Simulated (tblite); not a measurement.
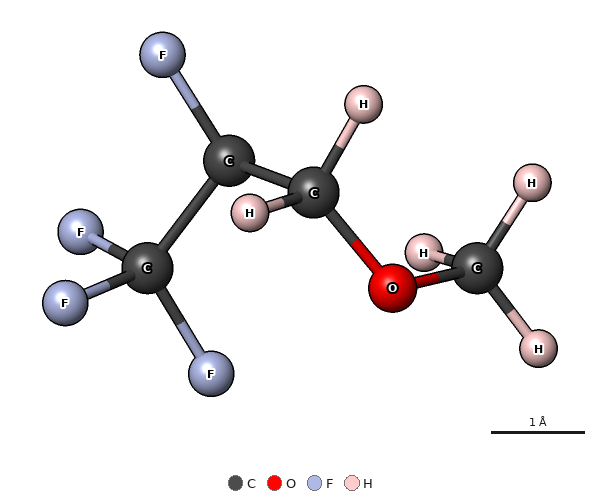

*The input geometry (ball-and-stick view, seen at a tilt).*

## Geometry relaxation, with input and output: C₄H₅F₄O (part 1 of 4)

C₄H₅F₄O, multiplicity 2, computed with GFN2-xTB geometry optimisation, gas phase (tblite 0.8.0).

It belongs to a series of runs on one base structure; here: H removed from sp3 C.

## Output
```
step      E/eV     max force
  0    -925.56902    1.783
  1    -925.72135    0.752
  2    -925.76534    0.430
  3    -925.79014    0.396
  4    -925.80984    0.409
  5    -925.82250    0.378
  6    -925.83306    0.289
  7    -925.84052    0.201
  8    -925.84622    0.202
  9    -925.85109    0.247
 10    -925.85572    0.231
 11    -925.85995    0.166
 12    -925.86395    0.142
 13    -925.86776    0.153
 14    -925.87117    0.134
 15    -925.87389    0.126
 16    -925.87592    0.107
 17    -925.87721    0.070
 18    -925.87785    0.050
 19    -925.87823    0.046
 20    -925.87858    0.051
 21    -925.87893    0.062
 22    -925.87926    0.051
 23    -925.87955    0.046
 24    -925.87981    0.037
 25    -925.88007    0.041
 26    -925.88030    0.040
 27    -925.88048    0.038
 28    -925.88062    0.033
 29    -925.88073    0.031
 30    -925.88083    0.024
 31    -925.88090    0.017
 32    -925.88096    0.014
 33    -925.88100    0.018
 34    -925.88104    0.020
 35    -925.88110    0.022
 36    -925.88118    0.027
 37    -925.88126    0.026
 38    -925.88135    0.027
 39    -925.88146    0.028
 40    -925.88163    0.031
 41    -925.88190    0.044
 42    -925.88225    0.056
 43    -925.88260    0.056
 44    -925.88294    0.059
 45    -925.88326    0.049
 46    -925.88354    0.040
 47    -925.88382    0.041
 48    -925.88415    0.048
 49    -925.88449    0.044
 50    -925.88473    0.046
 51    -925.88482    0.035
 52    -925.88490    0.027
 53    -925.88495    0.024
 54    -925.88507    0.020
 55    -925.88513    0.018
 56    -925.88520    0.019
 57    -925.88525    0.025
 58    -925.88536    0.030
 59    -925.88554    0.036
 60    -925.88583    0.046
 61    -925.88616    0.049
 62    -925.88646    0.046
 63    -925.88665    0.069
 64    -925.88702    0.047
 65    -925.88735    0.043
 66    -925.88770    0.039
 67    -925.88784    0.036
 68    -925.88801    0.033
 69    -925.88816    0.030
 70    -925.88833    0.030
 71    -925.88848    0.036
 72    -925.88866    0.035
 73    -925.88886    0.033
 74    -925.88907    0.028
 75    -925.88924    0.025
 76    -925.88944    0.029
 77    -925.88959    0.032
 78    -925.88965    0.048
 79    -925.88973    0.014
 80    -925.88976    0.008
```

## Trajectory as extended XYZ (Å, eV, eV/Å), 58 of the 81 frames kept, from step=0 to step=80
```
14
Properties=species:S:1:pos:R:3:forces:R:3 step=0 energy=-925.56902
C     1.8065   -0.6437    0.5459   -0.0910  -1.3290  -0.5480
O     1.1169    0.5567    0.6880    0.3200   0.7810   1.2460
C     0.3729    0.9404   -0.3876   -0.0130   0.1350  -1.7780
C    -0.7399   -0.0230   -0.7331   -0.3520   0.8600   0.3810
F    -1.3605    0.2697   -1.9107    0.2900  -0.3340   0.6220
C    -1.7294   -0.2081    0.3971   -0.5030  -0.9010   0.2760
F    -1.1705   -0.6451    1.5759   -0.6170   0.4580  -1.4120
F    -2.6431   -1.1473    0.0094    0.3550   0.7220   0.6690
F    -2.4112    0.9396    0.7025    0.3740  -0.8240  -0.1680
H     2.3827   -0.9264    1.4462   -0.3380   0.6790  -0.4030
H     2.4518   -0.6568   -0.3518    0.0410   0.1990   0.3000
H     1.0606   -1.4522    0.3827    0.1760   0.0860   0.0340
H    -0.1296    1.9322   -0.2258    0.5070  -0.4490   0.3470
H     0.9921    1.0637   -1.3208   -0.1480  -0.0850   0.4330
14
Properties=species:S:1:pos:R:3:forces:R:3 step=1 energy=-925.72135
C     1.8052   -0.6626    0.5381   -0.1970  -0.2020  -0.1150
O     1.1215    0.5679    0.7058    0.1290   0.1810   0.0040
C     0.3727    0.9423   -0.4130    0.0850  -0.0260  -0.0860
C    -0.7449   -0.0108   -0.7276   -0.1600   0.5800   0.4290
F    -1.3564    0.2649   -1.9019    0.0690  -0.2770   0.2610
C    -1.7365   -0.2209    0.4010   -0.0100  -0.2620  -0.1630
F    -1.1793   -0.6385    1.5557   -0.2820   0.1330  -0.6840
F    -2.6380   -1.1370    0.0189   -0.1360   0.1630   0.4010
F    -2.4058    0.9278    0.7001    0.1030  -0.4400  -0.0740
H     2.3779   -0.9167    1.4405   -0.2150   0.4790  -0.2770
H     2.4524   -0.6540   -0.3475    0.1040   0.1570   0.1360
H     1.0631   -1.4510    0.3832   -0.0880  -0.1800  -0.0280
H    -0.1224    1.9258   -0.2209    0.4480  -0.2590   0.2260
H     0.9900    1.0625   -1.3146    0.1510  -0.0480  -0.0320
14
Properties=species:S:1:pos:R:3:forces:R:3 step=3 energy=-925.79014
C     1.7953   -0.6710    0.5305   -0.1350   0.2110  -0.0500
O     1.1289    0.5753    0.7068    0.0830  -0.1330  -0.2550
C     0.3782    0.9419   -0.4182    0.1860   0.0150   0.2740
C    -0.7523    0.0154   -0.7093    0.0260   0.0540  -0.0110
F    -1.3532    0.2510   -1.8899   -0.0310  -0.1650  -0.0570
C    -1.7383   -0.2310    0.3913   -0.0750   0.1060  -0.1450
F    -1.1894   -0.6350    1.5279    0.1770  -0.2070   0.1310
F    -2.6475   -1.1320    0.0368   -0.3270  -0.1980   0.0250
F    -2.4034    0.9094    0.6970   -0.2220   0.0900   0.0260
H     2.3679   -0.8929    1.4287   -0.0650   0.2450  -0.0030
H     2.4572   -0.6463   -0.3407    0.0570   0.0740   0.0170
H     1.0583   -1.4603    0.3817   -0.1110  -0.1580  -0.0470
H    -0.0997    1.9156   -0.2087    0.3160   0.1430   0.1910
H     0.9971    1.0595   -1.3159    0.1180  -0.0770  -0.0960
14
Properties=species:S:1:pos:R:3:forces:R:3 step=4 energy=-925.80984
C     1.7880   -0.6698    0.5257   -0.0090   0.0630  -0.0290
O     1.1343    0.5752    0.7019    0.0460  -0.0930  -0.1060
C     0.3852    0.9424   -0.4148    0.0940   0.0660   0.0690
C    -0.7546    0.0271   -0.7027    0.0480  -0.1210  -0.1490
F    -1.3526    0.2412   -1.8865   -0.0180  -0.1020  -0.1670
C    -1.7414   -0.2327    0.3840   -0.1810   0.0410   0.1180
F    -1.1888   -0.6389    1.5201    0.1810  -0.1970   0.1470
F    -2.6594   -1.1349    0.0446   -0.1710  -0.1190  -0.0600
F    -2.4080    0.9043    0.6964   -0.2580   0.1560   0.0520
H     2.3623   -0.8771    1.4239   -0.0370   0.1430   0.0680
H     2.4605   -0.6413   -0.3374    0.0170   0.0220  -0.0360
H     1.0538   -1.4678    0.3799   -0.0210  -0.0330  -0.0420
H    -0.0825    1.9153   -0.1989    0.2640   0.2630   0.1680
H     1.0026    1.0563   -1.3185    0.0450  -0.0880  -0.0340
14
Properties=species:S:1:pos:R:3:forces:R:3 step=6 energy=-925.83306
C     1.7808   -0.6693    0.5183    0.1470  -0.1130   0.0120
O     1.1426    0.5726    0.6936   -0.0530   0.0240   0.0760
C     0.3951    0.9470   -0.4118   -0.1450   0.0610  -0.1680
C    -0.7574    0.0362   -0.7002   -0.0950  -0.0910  -0.0590
F    -1.3515    0.2236   -1.8908    0.0600  -0.0560  -0.1320
C    -1.7546   -0.2344    0.3833   -0.0890  -0.0080   0.1650
F    -1.1819   -0.6520    1.5135   -0.0240  -0.0450  -0.0160
F    -2.6799   -1.1413    0.0522    0.0870   0.0790  -0.0490
F    -2.4261    0.9029    0.6987   -0.1210  -0.0260   0.0840
H     2.3530   -0.8503    1.4216    0.0060  -0.0260   0.1120
H     2.4652   -0.6346   -0.3356   -0.0160  -0.0610  -0.0830
H     1.0488   -1.4770    0.3755    0.0990   0.1130  -0.0280
H    -0.0461    1.9285   -0.1779    0.1860   0.2130   0.0580
H     1.0112    1.0476   -1.3226   -0.0410  -0.0640   0.0290
14
Properties=species:S:1:pos:R:3:forces:R:3 step=7 energy=-925.84052
C     1.7819   -0.6707    0.5163    0.1270  -0.0550   0.0290
O     1.1441    0.5716    0.6915   -0.0860   0.0250   0.0480
C     0.3952    0.9501   -0.4134   -0.1620   0.0150  -0.1180
C    -0.7605    0.0365   -0.7011   -0.1230   0.0380   0.0220
F    -1.3499    0.2160   -1.8961    0.0760  -0.0630  -0.0630
C    -1.7611   -0.2344    0.3868   -0.0040   0.0000   0.0510
F    -1.1794   -0.6583    1.5120   -0.1060   0.0220  -0.0610
F    -2.6856   -1.1423    0.0532    0.1170   0.1040  -0.0250
F    -2.4360    0.9025    0.7017   -0.0420  -0.1090   0.1010
H     2.3500   -0.8417    1.4239    0.0260  -0.0770   0.0940
H     2.4664   -0.6338   -0.3372   -0.0070  -0.0780  -0.0740
H     1.0492   -1.4776    0.3732    0.1110   0.1070  -0.0200
H    -0.0287    1.9389   -0.1691    0.1410   0.1170  -0.0120
H     1.0135    1.0429   -1.3238   -0.0680  -0.0450   0.0280
14
Properties=species:S:1:pos:R:3:forces:R:3 step=8 energy=-925.84622
C     1.7851   -0.6719    0.5157    0.0710   0.0340   0.0340
O     1.1434    0.5708    0.6901   -0.0860   0.0020   0.0020
C     0.3923    0.9526   -0.4159   -0.1050  -0.0200  -0.0190
C    -0.7649    0.0372   -0.7017   -0.1040   0.1580   0.0720
F    -1.3473    0.2093   -1.9016    0.0680  -0.0760  -0.0090
C    -1.7659   -0.2339    0.3901    0.0500   0.0180  -0.0590
F    -1.1792   -0.6629    1.5107   -0.1300   0.0540  -0.0560
F    -2.6878   -1.1416    0.0530    0.0830   0.0690  -0.0210
F    -2.4444    0.9006    0.7062    0.0030  -0.1300   0.1150
H     2.3486   -0.8373    1.4277    0.0360  -0.0950   0.0530
H     2.4672   -0.6349   -0.3400    0.0090  -0.0710  -0.0420
H     1.0516   -1.4761    0.3710    0.0970   0.0660  -0.0110
H    -0.0132    1.9492   -0.1630    0.0940   0.0240  -0.0700
H     1.0138    1.0385   -1.3243   -0.0870  -0.0320   0.0110
14
Properties=species:S:1:pos:R:3:forces:R:3 step=10 energy=-925.85572
C     1.7934   -0.6707    0.5164   -0.0360   0.0970   0.0110
O     1.1380    0.5689    0.6879   -0.0020  -0.0240  -0.0110
C     0.3840    0.9556   -0.4193    0.0780  -0.0100   0.1190
C    -0.7766    0.0483   -0.6994   -0.0160   0.2240   0.0560
F    -1.3399    0.1938   -1.9111    0.0200  -0.0810   0.0240
C    -1.7714   -0.2317    0.3917    0.0170   0.0390  -0.1010
F    -1.1851   -0.6675    1.5071   -0.0430   0.0340   0.0210
F    -2.6879   -1.1382    0.0502   -0.0270  -0.0570  -0.0790
F    -2.4584    0.8918    0.7206   -0.0070  -0.0220   0.1190
H     2.3485   -0.8357    1.4359    0.0300  -0.0590  -0.0540
H     2.4693   -0.6403   -0.3460    0.0360  -0.0070   0.0490
H     1.0609   -1.4708    0.3672    0.0380  -0.0440   0.0100
H     0.0160    1.9666   -0.1583   -0.0040  -0.0650  -0.1220
H     1.0086    1.0295   -1.3249   -0.0840  -0.0240  -0.0420
14
Properties=species:S:1:pos:R:3:forces:R:3 step=11 energy=-925.85995
C     1.7965   -0.6684    0.5168   -0.0550   0.0460  -0.0040
O     1.1354    0.5680    0.6874    0.0510  -0.0110   0.0210
C     0.3817    0.9569   -0.4190    0.1270   0.0180   0.1060
C    -0.7829    0.0599   -0.6965    0.0060   0.1560   0.0220
F    -1.3356    0.1843   -1.9147    0.0060  -0.0650   0.0150
C    -1.7737   -0.2301    0.3901   -0.0450   0.0330  -0.0290
F    -1.1896   -0.6684    1.5050    0.0170   0.0030   0.0440
F    -2.6882   -1.1376    0.0470   -0.0400  -0.0800  -0.1150
F    -2.4649    0.8863    0.7305   -0.0410   0.0450   0.1040
H     2.3492   -0.8364    1.4383    0.0260  -0.0300  -0.0860
H     2.4712   -0.6431   -0.3475    0.0420   0.0350   0.0800
H     1.0665   -1.4692    0.3656    0.0090  -0.0800   0.0180
H     0.0300    1.9729   -0.1592   -0.0450  -0.0430  -0.1120
H     1.0037    1.0246   -1.3260   -0.0580  -0.0270  -0.0620
14
Properties=species:S:1:pos:R:3:forces:R:3 step=13 energy=-925.86776
C     1.7995   -0.6645    0.5166   -0.0230  -0.0960  -0.0150
O     1.1347    0.5667    0.6887    0.0940   0.0310   0.0440
C     0.3843    0.9611   -0.4149    0.0540   0.0420  -0.0350
C    -0.7963    0.0908   -0.6887   -0.0140  -0.0340   0.0090
F    -1.3261    0.1608   -1.9206    0.0240  -0.0140   0.0190
C    -1.7828   -0.2260    0.3874   -0.1020   0.0250   0.1110
F    -1.1974   -0.6709    1.5010    0.0540  -0.0440   0.0100
F    -2.6908   -1.1394    0.0349    0.0260   0.0030  -0.1170
F    -2.4815    0.8776    0.7557   -0.0950   0.0650   0.0470
H     2.3512   -0.8371    1.4375    0.0320  -0.0040  -0.0640
H     2.4779   -0.6451   -0.3453    0.0360   0.0920   0.0740
H     1.0775   -1.4715    0.3634   -0.0320  -0.0850   0.0210
H     0.0569    1.9844   -0.1656   -0.0770   0.0490  -0.0560
H     0.9923    1.0126   -1.3320    0.0220  -0.0310  -0.0490
14
Properties=species:S:1:pos:R:3:forces:R:3 step=14 energy=-925.87117
C     1.8002   -0.6646    0.5160    0.0010  -0.1150  -0.0110
O     1.1369    0.5667    0.6901    0.0690   0.0370   0.0020
C     0.3873    0.9643   -0.4131   -0.0220   0.0290  -0.0890
C    -0.8037    0.1065   -0.6841   -0.0210  -0.0830   0.0310
F    -1.3206    0.1481   -1.9230    0.0410   0.0070   0.0470
C    -1.7900   -0.2231    0.3883   -0.0670   0.0300   0.1120
F    -1.2001   -0.6733    1.4992    0.0260  -0.0480  -0.0210
F    -2.6919   -1.1405    0.0257    0.0580   0.0680  -0.0790
F    -2.4927    0.8746    0.7700   -0.0970   0.0180   0.0180
H     2.3531   -0.8374    1.4351    0.0380  -0.0090  -0.0220
H     2.4824   -0.6436   -0.3421    0.0280   0.0930   0.0430
H     1.0822   -1.4753    0.3629   -0.0400  -0.0600   0.0170
H     0.0689    1.9914   -0.1705   -0.0660   0.0640  -0.0310
H     0.9871    1.0056   -1.3366    0.0520  -0.0300  -0.0170
14
Properties=species:S:1:pos:R:3:forces:R:3 step=15 energy=-925.87389
C     1.8007   -0.6662    0.5156    0.0150  -0.0800  -0.0050
O     1.1399    0.5672    0.6908    0.0270   0.0250  -0.0530
C     0.3894    0.9673   -0.4127   -0.0690   0.0070  -0.0950
C    -0.8100    0.1183   -0.6795   -0.0040  -0.0810   0.0560
F    -1.3153    0.1378   -1.9238    0.0420   0.0170   0.0670
C    -1.7967   -0.2197    0.3908   -0.0100   0.0350   0.0680
F    -1.2019   -0.6761    1.4976   -0.0120  -0.0420  -0.0350
F    -2.6915   -1.1402    0.0161    0.0590   0.1060  -0.0330
F    -2.5037    0.8725    0.7825   -0.0840  -0.0330   0.0000
H     2.3557   -0.8384    1.4328    0.0350  -0.0150   0.0150
H     2.4867   -0.6406   -0.3385    0.0170   0.0730   0.0080
H     1.0853   -1.4796    0.3628   -0.0370  -0.0290   0.0090
H     0.0771    1.9981   -0.1757   -0.0410   0.0460  -0.0150
H     0.9836    0.9993   -1.3408    0.0630  -0.0270   0.0130
14
Properties=species:S:1:pos:R:3:forces:R:3 step=17 energy=-925.87721
C     1.8017   -0.6705    0.5152    0.0120   0.0310  -0.0040
O     1.1442    0.5684    0.6883   -0.0230  -0.0050  -0.0650
C     0.3890    0.9705   -0.4155   -0.0200  -0.0160  -0.0130
C    -0.8153    0.1264   -0.6720    0.0400  -0.0110   0.0410
F    -1.3081    0.1287   -1.9208    0.0020   0.0060   0.0530
C    -1.8034   -0.2137    0.3961    0.0490   0.0190  -0.0240
F    -1.2044   -0.6810    1.4959   -0.0490  -0.0220   0.0030
F    -2.6883   -1.1350    0.0034   -0.0080   0.0670   0.0060
F    -2.5191    0.8694    0.7958   -0.0390  -0.0580   0.0020
H     2.3606   -0.8417    1.4308   -0.0030  -0.0060   0.0230
H     2.4921   -0.6339   -0.3343    0.0000   0.0070  -0.0290
H     1.0867   -1.4857    0.3635   -0.0020   0.0240  -0.0040
H     0.0809    2.0060   -0.1838    0.0040  -0.0200  -0.0120
H     0.9828    0.9916   -1.3447    0.0360  -0.0150   0.0220
14
Properties=species:S:1:pos:R:3:forces:R:3 step=18 energy=-925.87785
C     1.8022   -0.6710    0.5151    0.0070   0.0440  -0.0070
O     1.1445    0.5687    0.6863   -0.0140  -0.0050  -0.0210
C     0.3882    0.9706   -0.4168    0.0230  -0.0120   0.0120
C    -0.8149    0.1263   -0.6700    0.0350   0.0060   0.0120
F    -1.3070    0.1280   -1.9188   -0.0120   0.0000   0.0370
C    -1.8033   -0.2123    0.3970    0.0300   0.0040  -0.0220
F    -1.2058   -0.6824    1.4958   -0.0410  -0.0170   0.0240
F    -2.6876   -1.1321    0.0014   -0.0290   0.0310  -0.0060
F    -2.5226    0.8677    0.7975   -0.0210  -0.0360   0.0060
H     2.3615   -0.8425    1.4311   -0.0180   0.0040   0.0060
H     2.4928   -0.6323   -0.3343   -0.0030  -0.0090  -0.0270
H     1.0865   -1.4862    0.3636    0.0110   0.0320  -0.0070
H     0.0808    2.0068   -0.1853    0.0100  -0.0320  -0.0150
H     0.9839    0.9901   -1.3446    0.0220  -0.0110   0.0070
```

The GFN2-xTB geometry optimisation behind this (14 atoms in its input) took 0.24 s of wall time on one thread of AMD EPYC 9R45, with a peak memory of 0.18 GiB. The host was shared with other jobs, which can slow a run.
